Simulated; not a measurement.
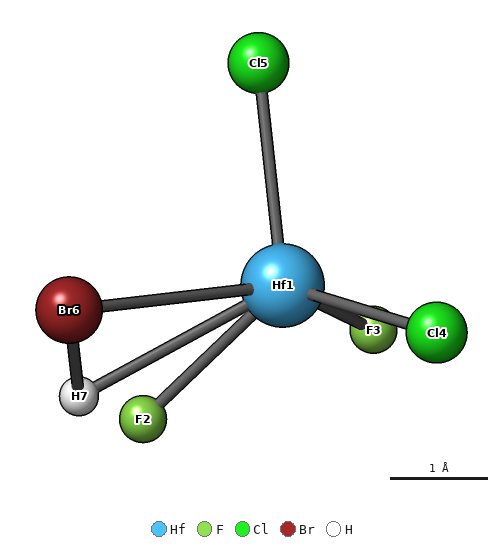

**Figure 1.** The structure as given in the input (ball-and-stick view, seen at a tilt; atoms are numbered from 1 in the order of the input). Sticks mark near contacts.

**Run report: HfHBrCl2F2, molecular dynamics (part 1 of 4)**

HfHBrCl2F2, computed with RKS B3LYP-D4/def2-SVP.

It belongs to a series of runs on one base structure; here: dynamics from the highest image of the converged band. Figures and captions count atoms from 1; the log counts them from 0 in places.

Input file:
```yaml
crystal:
  periodic: [false, false, false]
  atoms:
    - { symbol: Hf, position_ang: [-0.338813, -7.2e-05, -0.017653] }
    - { symbol: F, position_ang: [-0.088001, 0.001028, 2.0668] }
    - { symbol: F, position_ang: [1.555391, -0.000541, -0.123193] }
    - { symbol: Cl, position_ang: [-0.855964, 1.932395, -1.231671] }
    - { symbol: Cl, position_ang: [-0.856164, -1.931995, -1.232548] }
    - { symbol: Br, position_ang: [-2.767347, -0.001209, 1.457552] }
    - { symbol: H, position_ang: [-1.290301, 0.000394, 2.222011] }
basis:
  gaussian: { orbitals: def2-SVP }
hamiltonian:
  xc: b3lyp
  dispersion: d4
md:
  timestep: 0.5
  n_steps: 200
  ensemble: nve
  temperature: 100.0
  initial_velocities: maxwell_boltzmann
  seed: 3535
```

Launch command:
```bash
dft run input.yaml --threads 4 --pin off --max-ram 5120MiB --backend cpu --events-out ev --progress --plain --runs-dir out
```

The program's output:
```
Engine: dft, x86_64-unknown-linux-gnu
Functional definition: B3LYP
  parameter a0 = 0.2
  parameter ax = 0.72
  parameter ac = 0.81
  exchange = (1 - a0 - ax)*slater_x + ax*b88_x + a0*exact_x
  correlation = (1 - ac)*vwn_rpa_c + ac*lyp_c
1350 factors; integrals over basis functions are off by at most 4.1e-4 eV
mean field evaluation 1: about -101834.3376 eV, gradient 4.9e1 eV
mean field evaluation 2: about -101802.9333 eV, gradient 1.5e2 eV
mean field evaluation 4: about -101838.5399 eV, gradient 9.1e0 eV
mean field evaluation 8: about -101838.7015 eV, gradient 3.8e-1 eV
mean field evaluation 16: about -101838.7018 eV, gradient 2.7e-5 eV
mean field -101838.70184447 eV, -3742.5032640328 hartree, gradient 2.7e-5 eV, S^2 0.000000; 0 other end points of the search recorded, 0 dependent functions left out
the calculation of the forces begins
reference -101838.70217373 eV, -3742.5032761331 hartree; 50, 50 occupied and 83, 83 virtual orbitals, 1350 factors
md step     0: t =     0.00 fs  T =   100.0 K  F+E_penalty+E_count = -101839.06547267 eV  E_kin = 0.064630 eV  conserved = -101839.00084267 eV  (29 SCF iters)
these checks for a lower state are left out or cut short: starts, cluster_reference, orbital_swaps, neighbouring_geometries, increment
1350 factors; integrals over basis functions are off by at most 4.1e-4 eV
mean field -101838.70176206 eV, -3742.5032610044 hartree, gradient 1.2e-5 eV, S^2 0.000000; 0 other end points of the search recorded, 0 dependent functions left out
the calculation of the forces begins
reference -101838.70209129 eV, -3742.5032731035 hartree; 50, 50 occupied and 83, 83 virtual orbitals, 1350 factors
md step     1: t =     0.50 fs  T =    99.9 K  F+E_penalty+E_count = -101839.06541310 eV  E_kin = 0.064570 eV  conserved = -101839.00084270 eV  (35 SCF iters, 3 dispersion substeps)
[... from here on the SCF iterations and repeated set-up lines of each step are left out, up to the last step ...]
md step     2: t =     1.00 fs  T =    99.7 K  F+E_penalty+E_count = -101839.06526600 eV  E_kin = 0.064423 eV  conserved = -101839.00084263 eV  (35 SCF iters, 3 dispersion substeps)
md step     3: t =     1.50 fs  T =    99.3 K  F+E_penalty+E_count = -101839.06503267 eV  E_kin = 0.064190 eV  conserved = -101839.00084217 eV  (34 SCF iters, 3 dispersion substeps)
md step     4: t =     2.00 fs  T =    98.8 K  F+E_penalty+E_count = -101839.06471686 eV  E_kin = 0.063875 eV  conserved = -101839.00084191 eV  (34 SCF iters, 3 dispersion substeps)
md step     5: t =     2.50 fs  T =    98.2 K  F+E_penalty+E_count = -101839.06432295 eV  E_kin = 0.063481 eV  conserved = -101839.00084156 eV  (34 SCF iters, 3 dispersion substeps)
md step     6: t =     3.00 fs  T =    97.5 K  F+E_penalty+E_count = -101839.06385692 eV  E_kin = 0.063016 eV  conserved = -101839.00084114 eV  (34 SCF iters, 3 dispersion substeps)
md step     7: t =     3.50 fs  T =    96.7 K  F+E_penalty+E_count = -101839.06332589 eV  E_kin = 0.062485 eV  conserved = -101839.00084073 eV  (33 SCF iters, 3 dispersion substeps)
md step     8: t =     4.00 fs  T =    95.8 K  F+E_penalty+E_count = -101839.06273767 eV  E_kin = 0.061897 eV  conserved = -101839.00084022 eV  (33 SCF iters, 3 dispersion substeps)
md step     9: t =     4.50 fs  T =    94.8 K  F+E_penalty+E_count = -101839.06210083 eV  E_kin = 0.061261 eV  conserved = -101839.00083969 eV  (33 SCF iters, 3 dispersion substeps)
md step    10: t =     5.00 fs  T =    93.7 K  F+E_penalty+E_count = -101839.06142418 eV  E_kin = 0.060585 eV  conserved = -101839.00083916 eV  (33 SCF iters, 3 dispersion substeps)
md step    11: t =     5.50 fs  T =    92.6 K  F+E_penalty+E_count = -101839.06071659 eV  E_kin = 0.059878 eV  conserved = -101839.00083864 eV  (33 SCF iters, 3 dispersion substeps)
md step    12: t =     6.00 fs  T =    91.5 K  F+E_penalty+E_count = -101839.05998674 eV  E_kin = 0.059149 eV  conserved = -101839.00083814 eV  (33 SCF iters, 3 dispersion substeps)
md step    13: t =     6.50 fs  T =    90.4 K  F+E_penalty+E_count = -101839.05924291 eV  E_kin = 0.058405 eV  conserved = -101839.00083768 eV  (34 SCF iters, 3 dispersion substeps)
md step    14: t =     7.00 fs  T =    89.2 K  F+E_penalty+E_count = -101839.05849275 eV  E_kin = 0.057655 eV  conserved = -101839.00083727 eV  (34 SCF iters, 3 dispersion substeps)
md step    15: t =     7.50 fs  T =    88.0 K  F+E_penalty+E_count = -101839.05774315 eV  E_kin = 0.056906 eV  conserved = -101839.00083691 eV  (34 SCF iters, 3 dispersion substeps)
md step    16: t =     8.00 fs  T =    86.9 K  F+E_penalty+E_count = -101839.05700017 eV  E_kin = 0.056164 eV  conserved = -101839.00083661 eV  (34 SCF iters, 3 dispersion substeps)
md step    17: t =     8.50 fs  T =    85.8 K  F+E_penalty+E_count = -101839.05626822 eV  E_kin = 0.055433 eV  conserved = -101839.00083567 eV  (30 SCF iters, 3 dispersion substeps)
md step    18: t =     9.00 fs  T =    84.7 K  F+E_penalty+E_count = -101839.05555289 eV  E_kin = 0.054717 eV  conserved = -101839.00083547 eV  (26 SCF iters, 3 dispersion substeps)
md step    19: t =     9.50 fs  T =    83.6 K  F+E_penalty+E_count = -101839.05485683 eV  E_kin = 0.054021 eV  conserved = -101839.00083533 eV  (26 SCF iters, 3 dispersion substeps)
md step    20: t =    10.00 fs  T =    82.5 K  F+E_penalty+E_count = -101839.05418243 eV  E_kin = 0.053347 eV  conserved = -101839.00083516 eV  (26 SCF iters, 3 dispersion substeps)
md step    21: t =    10.50 fs  T =    81.5 K  F+E_penalty+E_count = -101839.05353165 eV  E_kin = 0.052697 eV  conserved = -101839.00083514 eV  (26 SCF iters, 3 dispersion substeps)
md step    22: t =    11.00 fs  T =    80.6 K  F+E_penalty+E_count = -101839.05290544 eV  E_kin = 0.052070 eV  conserved = -101839.00083511 eV  (26 SCF iters, 3 dispersion substeps)
md step    23: t =    11.50 fs  T =    79.6 K  F+E_penalty+E_count = -101839.05230452 eV  E_kin = 0.051469 eV  conserved = -101839.00083510 eV  (25 SCF iters, 3 dispersion substeps)
md step    24: t =    12.00 fs  T =    78.7 K  F+E_penalty+E_count = -101839.05172924 eV  E_kin = 0.050894 eV  conserved = -101839.00083511 eV  (26 SCF iters, 3 dispersion substeps)
md step    25: t =    12.50 fs  T =    77.9 K  F+E_penalty+E_count = -101839.05117969 eV  E_kin = 0.050345 eV  conserved = -101839.00083511 eV  (26 SCF iters, 3 dispersion substeps)
md step    26: t =    13.00 fs  T =    77.1 K  F+E_penalty+E_count = -101839.05065599 eV  E_kin = 0.049821 eV  conserved = -101839.00083511 eV  (26 SCF iters, 3 dispersion substeps)
md step    27: t =    13.50 fs  T =    76.3 K  F+E_penalty+E_count = -101839.05015824 eV  E_kin = 0.049323 eV  conserved = -101839.00083510 eV  (26 SCF iters, 3 dispersion substeps)
md step    28: t =    14.00 fs  T =    75.6 K  F+E_penalty+E_count = -101839.04968701 eV  E_kin = 0.048852 eV  conserved = -101839.00083537 eV  (26 SCF iters, 3 dispersion substeps)
md step    29: t =    14.50 fs  T =    74.9 K  F+E_penalty+E_count = -101839.04924233 eV  E_kin = 0.048407 eV  conserved = -101839.00083552 eV  (26 SCF iters, 3 dispersion substeps)
md step    30: t =    15.00 fs  T =    74.3 K  F+E_penalty+E_count = -101839.04882476 eV  E_kin = 0.047989 eV  conserved = -101839.00083548 eV  (26 SCF iters, 3 dispersion substeps)
md step    31: t =    15.50 fs  T =    73.6 K  F+E_penalty+E_count = -101839.04843534 eV  E_kin = 0.047600 eV  conserved = -101839.00083545 eV  (35 SCF iters, 3 dispersion substeps)
md step    32: t =    16.00 fs  T =    73.1 K  F+E_penalty+E_count = -101839.04807497 eV  E_kin = 0.047240 eV  conserved = -101839.00083540 eV  (35 SCF iters, 3 dispersion substeps)
md step    33: t =    16.50 fs  T =    72.6 K  F+E_penalty+E_count = -101839.04774466 eV  E_kin = 0.046909 eV  conserved = -101839.00083535 eV  (35 SCF iters, 3 dispersion substeps)
md step    34: t =    17.00 fs  T =    72.1 K  F+E_penalty+E_count = -101839.04744534 eV  E_kin = 0.046610 eV  conserved = -101839.00083531 eV  (34 SCF iters, 3 dispersion substeps)
md step    35: t =    17.50 fs  T =    71.7 K  F+E_penalty+E_count = -101839.04717776 eV  E_kin = 0.046342 eV  conserved = -101839.00083529 eV  (33 SCF iters, 3 dispersion substeps)
md step    36: t =    18.00 fs  T =    71.3 K  F+E_penalty+E_count = -101839.04694233 eV  E_kin = 0.046107 eV  conserved = -101839.00083530 eV  (34 SCF iters, 3 dispersion substeps)
md step    37: t =    18.50 fs  T =    71.0 K  F+E_penalty+E_count = -101839.04673905 eV  E_kin = 0.045904 eV  conserved = -101839.00083536 eV  (34 SCF iters, 3 dispersion substeps)
md step    38: t =    19.00 fs  T =    70.8 K  F+E_penalty+E_count = -101839.04656736 eV  E_kin = 0.045732 eV  conserved = -101839.00083544 eV  (30 SCF iters, 3 dispersion substeps)
md step    39: t =    19.50 fs  T =    70.5 K  F+E_penalty+E_count = -101839.04642611 eV  E_kin = 0.045591 eV  conserved = -101839.00083557 eV  (34 SCF iters, 3 dispersion substeps)
md step    40: t =    20.00 fs  T =    70.4 K  F+E_penalty+E_count = -101839.04631347 eV  E_kin = 0.045478 eV  conserved = -101839.00083574 eV  (33 SCF iters, 3 dispersion substeps)
md step    41: t =    20.50 fs  T =    70.2 K  F+E_penalty+E_count = -101839.04622699 eV  E_kin = 0.045391 eV  conserved = -101839.00083593 eV  (33 SCF iters, 3 dispersion substeps)
md step    42: t =    21.00 fs  T =    70.1 K  F+E_penalty+E_count = -101839.04616371 eV  E_kin = 0.045328 eV  conserved = -101839.00083616 eV  (34 SCF iters, 3 dispersion substeps)
md step    43: t =    21.50 fs  T =    70.1 K  F+E_penalty+E_count = -101839.04612012 eV  E_kin = 0.045284 eV  conserved = -101839.00083642 eV  (34 SCF iters, 3 dispersion substeps)
md step    44: t =    22.00 fs  T =    70.0 K  F+E_penalty+E_count = -101839.04609249 eV  E_kin = 0.045256 eV  conserved = -101839.00083668 eV  (34 SCF iters, 3 dispersion substeps)
md step    45: t =    22.50 fs  T =    70.0 K  F+E_penalty+E_count = -101839.04607698 eV  E_kin = 0.045240 eV  conserved = -101839.00083694 eV  (34 SCF iters, 3 dispersion substeps)
md step    46: t =    23.00 fs  T =    70.0 K  F+E_penalty+E_count = -101839.04606988 eV  E_kin = 0.045233 eV  conserved = -101839.00083717 eV  (34 SCF iters, 3 dispersion substeps)
md step    47: t =    23.50 fs  T =    70.0 K  F+E_penalty+E_count = -101839.04606790 eV  E_kin = 0.045231 eV  conserved = -101839.00083736 eV  (34 SCF iters, 3 dispersion substeps)
md step    48: t =    24.00 fs  T =    70.0 K  F+E_penalty+E_count = -101839.04606832 eV  E_kin = 0.045231 eV  conserved = -101839.00083750 eV  (34 SCF iters, 3 dispersion substeps)
md step    49: t =    24.50 fs  T =    70.0 K  F+E_penalty+E_count = -101839.04606921 eV  E_kin = 0.045232 eV  conserved = -101839.00083758 eV  (34 SCF iters, 3 dispersion substeps)
md step    50: t =    25.00 fs  T =    70.0 K  F+E_penalty+E_count = -101839.04606959 eV  E_kin = 0.045232 eV  conserved = -101839.00083760 eV  (34 SCF iters, 3 dispersion substeps)
md step    51: t =    25.50 fs  T =    70.0 K  F+E_penalty+E_count = -101839.04606949 eV  E_kin = 0.045232 eV  conserved = -101839.00083762 eV  (35 SCF iters, 3 dispersion substeps)
md step    52: t =    26.00 fs  T =    70.0 K  F+E_penalty+E_count = -101839.04606976 eV  E_kin = 0.045232 eV  conserved = -101839.00083752 eV  (35 SCF iters, 3 dispersion substeps)
md step    53: t =    26.50 fs  T =    70.0 K  F+E_penalty+E_count = -101839.04607231 eV  E_kin = 0.045235 eV  conserved = -101839.00083736 eV  (35 SCF iters, 3 dispersion substeps)
md step    54: t =    27.00 fs  T =    70.0 K  F+E_penalty+E_count = -101839.04607972 eV  E_kin = 0.045243 eV  conserved = -101839.00083718 eV  (35 SCF iters, 3 dispersion substeps)
md step    55: t =    27.50 fs  T =    70.0 K  F+E_penalty+E_count = -101839.04609507 eV  E_kin = 0.045258 eV  conserved = -101839.00083697 eV  (35 SCF iters, 3 dispersion substeps)
md step    56: t =    28.00 fs  T =    70.1 K  F+E_penalty+E_count = -101839.04612170 eV  E_kin = 0.045285 eV  conserved = -101839.00083676 eV  (30 SCF iters, 3 dispersion substeps)
md step    57: t =    28.50 fs  T =    70.1 K  F+E_penalty+E_count = -101839.04616297 eV  E_kin = 0.045326 eV  conserved = -101839.00083656 eV  (35 SCF iters, 3 dispersion substeps)
md step    58: t =    29.00 fs  T =    70.2 K  F+E_penalty+E_count = -101839.04622207 eV  E_kin = 0.045386 eV  conserved = -101839.00083638 eV  (35 SCF iters, 3 dispersion substeps)
md step    59: t =    29.50 fs  T =    70.3 K  F+E_penalty+E_count = -101839.04630183 eV  E_kin = 0.045466 eV  conserved = -101839.00083625 eV  (35 SCF iters, 3 dispersion substeps)
md step    60: t =    30.00 fs  T =    70.5 K  F+E_penalty+E_count = -101839.04640461 eV  E_kin = 0.045568 eV  conserved = -101839.00083613 eV  (35 SCF iters, 3 dispersion substeps)
md step    61: t =    30.50 fs  T =    70.7 K  F+E_penalty+E_count = -101839.04653242 eV  E_kin = 0.045696 eV  conserved = -101839.00083602 eV  (35 SCF iters, 3 dispersion substeps)
md step    62: t =    31.00 fs  T =    70.9 K  F+E_penalty+E_count = -101839.04668691 eV  E_kin = 0.045851 eV  conserved = -101839.00083593 eV  (35 SCF iters, 3 dispersion substeps)
md step    63: t =    31.50 fs  T =    71.2 K  F+E_penalty+E_count = -101839.04686955 eV  E_kin = 0.046034 eV  conserved = -101839.00083583 eV  (35 SCF iters, 3 dispersion substeps)
md step    64: t =    32.00 fs  T =    71.6 K  F+E_penalty+E_count = -101839.04708187 eV  E_kin = 0.046246 eV  conserved = -101839.00083572 eV  (27 SCF iters, 3 dispersion substeps)
md step    65: t =    32.50 fs  T =    71.9 K  F+E_penalty+E_count = -101839.04732502 eV  E_kin = 0.046490 eV  conserved = -101839.00083502 eV  (27 SCF iters, 3 dispersion substeps)
md step    66: t =    33.00 fs  T =    72.4 K  F+E_penalty+E_count = -101839.04760235 eV  E_kin = 0.046767 eV  conserved = -101839.00083496 eV  (27 SCF iters, 3 dispersion substeps)
md step    67: t =    33.50 fs  T =    72.8 K  F+E_penalty+E_count = -101839.04791571 eV  E_kin = 0.047081 eV  conserved = -101839.00083475 eV  (27 SCF iters, 3 dispersion substeps)
md step    68: t =    34.00 fs  T =    73.4 K  F+E_penalty+E_count = -101839.04826838 eV  E_kin = 0.047434 eV  conserved = -101839.00083452 eV  (27 SCF iters, 3 dispersion substeps)
md step    69: t =    34.50 fs  T =    74.0 K  F+E_penalty+E_count = -101839.04866401 eV  E_kin = 0.047830 eV  conserved = -101839.00083426 eV  (27 SCF iters, 3 dispersion substeps)
md step    70: t =    35.00 fs  T =    74.7 K  F+E_penalty+E_count = -101839.04910658 eV  E_kin = 0.048273 eV  conserved = -101839.00083400 eV  (27 SCF iters, 3 dispersion substeps)
md step    71: t =    35.50 fs  T =    75.5 K  F+E_penalty+E_count = -101839.04960010 eV  E_kin = 0.048766 eV  conserved = -101839.00083377 eV  (27 SCF iters, 3 dispersion substeps)
md step    72: t =    36.00 fs  T =    76.3 K  F+E_penalty+E_count = -101839.05014829 eV  E_kin = 0.049315 eV  conserved = -101839.00083357 eV  (26 SCF iters, 3 dispersion substeps)
md step    73: t =    36.50 fs  T =    77.2 K  F+E_penalty+E_count = -101839.05075418 eV  E_kin = 0.049921 eV  conserved = -101839.00083344 eV  (27 SCF iters, 3 dispersion substeps)
md step    74: t =    37.00 fs  T =    78.3 K  F+E_penalty+E_count = -101839.05141971 eV  E_kin = 0.050586 eV  conserved = -101839.00083340 eV  (27 SCF iters, 3 dispersion substeps)
md step    75: t =    37.50 fs  T =    79.4 K  F+E_penalty+E_count = -101839.05214534 eV  E_kin = 0.051312 eV  conserved = -101839.00083348 eV  (26 SCF iters, 3 dispersion substeps)
md step    76: t =    38.00 fs  T =    80.6 K  F+E_penalty+E_count = -101839.05292976 eV  E_kin = 0.052096 eV  conserved = -101839.00083368 eV  (26 SCF iters, 3 dispersion substeps)
md step    77: t =    38.50 fs  T =    81.9 K  F+E_penalty+E_count = -101839.05376965 eV  E_kin = 0.052936 eV  conserved = -101839.00083398 eV  (30 SCF iters, 3 dispersion substeps)
md step    78: t =    39.00 fs  T =    83.3 K  F+E_penalty+E_count = -101839.05465984 eV  E_kin = 0.053825 eV  conserved = -101839.00083443 eV  (26 SCF iters, 3 dispersion substeps)
md step    79: t =    39.50 fs  T =    84.7 K  F+E_penalty+E_count = -101839.05559323 eV  E_kin = 0.054758 eV  conserved = -101839.00083498 eV  (26 SCF iters, 3 dispersion substeps)
md step    80: t =    40.00 fs  T =    86.2 K  F+E_penalty+E_count = -101839.05656134 eV  E_kin = 0.055726 eV  conserved = -101839.00083558 eV  (26 SCF iters, 3 dispersion substeps)
md step    81: t =    40.50 fs  T =    87.8 K  F+E_penalty+E_count = -101839.05755492 eV  E_kin = 0.056719 eV  conserved = -101839.00083625 eV  (26 SCF iters, 3 dispersion substeps)
md step    82: t =    41.00 fs  T =    89.3 K  F+E_penalty+E_count = -101839.05856439 eV  E_kin = 0.057728 eV  conserved = -101839.00083677 eV  (26 SCF iters, 3 dispersion substeps)
md step    83: t =    41.50 fs  T =    90.9 K  F+E_penalty+E_count = -101839.05958120 eV  E_kin = 0.058744 eV  conserved = -101839.00083727 eV  (27 SCF iters, 3 dispersion substeps)
md step    84: t =    42.00 fs  T =    92.5 K  F+E_penalty+E_count = -101839.06059806 eV  E_kin = 0.059760 eV  conserved = -101839.00083763 eV  (27 SCF iters, 3 dispersion substeps)
md step    85: t =    42.50 fs  T =    94.0 K  F+E_penalty+E_count = -101839.06160988 eV  E_kin = 0.060772 eV  conserved = -101839.00083782 eV  (34 SCF iters, 3 dispersion substeps)
md step    86: t =    43.00 fs  T =    95.6 K  F+E_penalty+E_count = -101839.06261412 eV  E_kin = 0.061776 eV  conserved = -101839.00083801 eV  (34 SCF iters, 3 dispersion substeps)
md step    87: t =    43.50 fs  T =    97.1 K  F+E_penalty+E_count = -101839.06361020 eV  E_kin = 0.062772 eV  conserved = -101839.00083794 eV  (34 SCF iters, 3 dispersion substeps)
md step    88: t =    44.00 fs  T =    98.7 K  F+E_penalty+E_count = -101839.06459977 eV  E_kin = 0.063762 eV  conserved = -101839.00083779 eV  (33 SCF iters, 3 dispersion substeps)
md step    89: t =    44.50 fs  T =   100.2 K  F+E_penalty+E_count = -101839.06558528 eV  E_kin = 0.064748 eV  conserved = -101839.00083765 eV  (34 SCF iters, 3 dispersion substeps)
md step    90: t =    45.00 fs  T =   101.7 K  F+E_penalty+E_count = -101839.06656889 eV  E_kin = 0.065731 eV  conserved = -101839.00083757 eV  (35 SCF iters, 3 dispersion substeps)
md step    91: t =    45.50 fs  T =   103.2 K  F+E_penalty+E_count = -101839.06755139 eV  E_kin = 0.066714 eV  conserved = -101839.00083767 eV  (35 SCF iters, 3 dispersion substeps)
md step    92: t =    46.00 fs  T =   104.7 K  F+E_penalty+E_count = -101839.06853105 eV  E_kin = 0.067693 eV  conserved = -101839.00083794 eV  (35 SCF iters, 3 dispersion substeps)
md step    93: t =    46.50 fs  T =   106.2 K  F+E_penalty+E_count = -101839.06950333 eV  E_kin = 0.068665 eV  conserved = -101839.00083838 eV  (35 SCF iters, 3 dispersion substeps)
md step    94: t =    47.00 fs  T =   107.7 K  F+E_penalty+E_count = -101839.07046102 eV  E_kin = 0.069622 eV  conserved = -101839.00083894 eV  (35 SCF iters, 3 dispersion substeps)
md step    95: t =    47.50 fs  T =   109.2 K  F+E_penalty+E_count = -101839.07139519 eV  E_kin = 0.070556 eV  conserved = -101839.00083951 eV  (35 SCF iters, 3 dispersion substeps)
md step    96: t =    48.00 fs  T =   110.6 K  F+E_penalty+E_count = -101839.07229670 eV  E_kin = 0.071457 eV  conserved = -101839.00083998 eV  (35 SCF iters, 3 dispersion substeps)
md step    97: t =    48.50 fs  T =   111.9 K  F+E_penalty+E_count = -101839.07315781 eV  E_kin = 0.072318 eV  conserved = -101839.00084019 eV  (30 SCF iters, 3 dispersion substeps)
md step    98: t =    49.00 fs  T =   113.2 K  F+E_penalty+E_count = -101839.07397421 eV  E_kin = 0.073134 eV  conserved = -101839.00084019 eV  (35 SCF iters, 3 dispersion substeps)
```

The B3LYP-D4/def2-SVP dynamics run behind this (7 atoms in its input) needed 11 min on 4 threads of Intel Xeon Platinum 8259CL (Skylake/Cascade Lake), with a peak memory of 0.43 GiB. The host was shared, and the program was a development build.
